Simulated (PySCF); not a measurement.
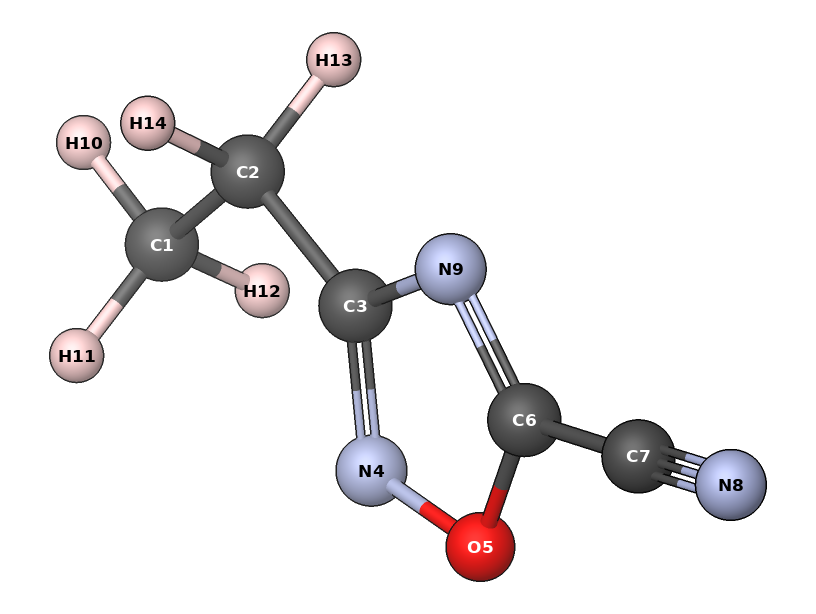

Computed geometry: GFN2-xTB optimisation. No frequency run is at hand to confirm it as a minimum. Electric field gradients from the ground-state density, B3LYP/pcJ-1 (PySCF 2.14.0), non-relativistic apart from any core potentials.

Give the largest field-gradient component, the quadrupole coupling constant and the asymmetry for 14N at N4 (Q = 20.44 mb), 17O at O5 (Q = −25.6 mb), 14N at N8 (Q = 20.44 mb), 14N at N9 (Q = 20.44 mb), 2H at H10 (Q = 2.86 mb), 2H at H11 (Q = 2.86 mb).

| atom | V_zz (a.u.) | e²qQ/h (MHz) | η |
| --- | --- | --- | --- |
| N4 | −1.231 | −5.91 | 0.98 |
| O5 | 1.745 | −10.50 | 0.12 |
| N8 | −1.054 | −5.06 | 0.06 |
| N9 | −0.976 | −4.69 | 0.14 |
| H10 | 0.304 | 0.205 | 0.03 |
| H11 | 0.302 | 0.203 | 0.04 |

Run time: the B3LYP/pcJ-1 indirect spin-spin coupling run behind this (14 atoms in its input) needed 76 s of wall time on one thread (processor not recorded).
